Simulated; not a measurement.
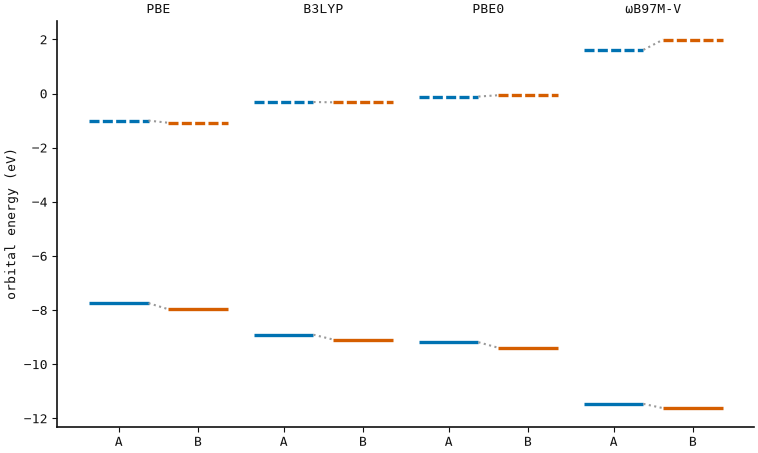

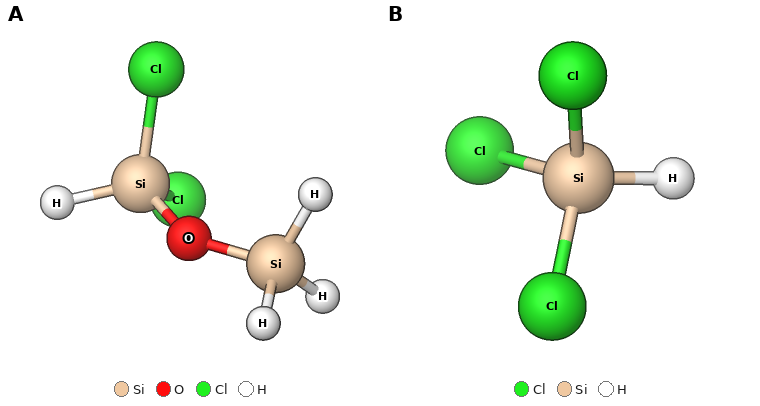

One change: A, Si₂H₄OCl₂ (SMILES [SiH3]O[SiH](Cl)Cl), becomes B, SiHCl₃ (SMILES Cl[SiH](Cl)Cl). SiH₃O (bound through O) on Si is replaced by Cl. HOMO (solid) and LUMO (dashed) computed in def2-TZVPP at PBE0-D4/def2-TZVP geometries, both minima by their frequencies, gas phase. Empty levels above zero depend strongly on the basis.

**What does the change do to HOMO and LUMO?**

PBE: the HOMO falls by 0.22 eV, the LUMO falls by 0.08 eV, and the separation goes from 6.74 to 6.89 eV. B3LYP: the HOMO falls by 0.18 eV, the LUMO hardly moves, and the separation goes from 8.60 to 8.76 eV. PBE0: the HOMO falls by 0.20 eV, the LUMO rises by 0.05 eV, and the separation goes from 9.08 to 9.33 eV. ωB97M-V: the HOMO falls by 0.16 eV, the LUMO rises by 0.38 eV, and the separation goes from 13.08 to 13.62 eV.

**Do the functionals agree on the effect?**

Not on every direction; the HOMO shift lies between −0.22 and −0.16 eV and the LUMO shift between −0.08 and 0.38 eV, while the separations themselves differ by up to 6.7 eV between functionals.

Caveats: one conformer of each flexible molecule.
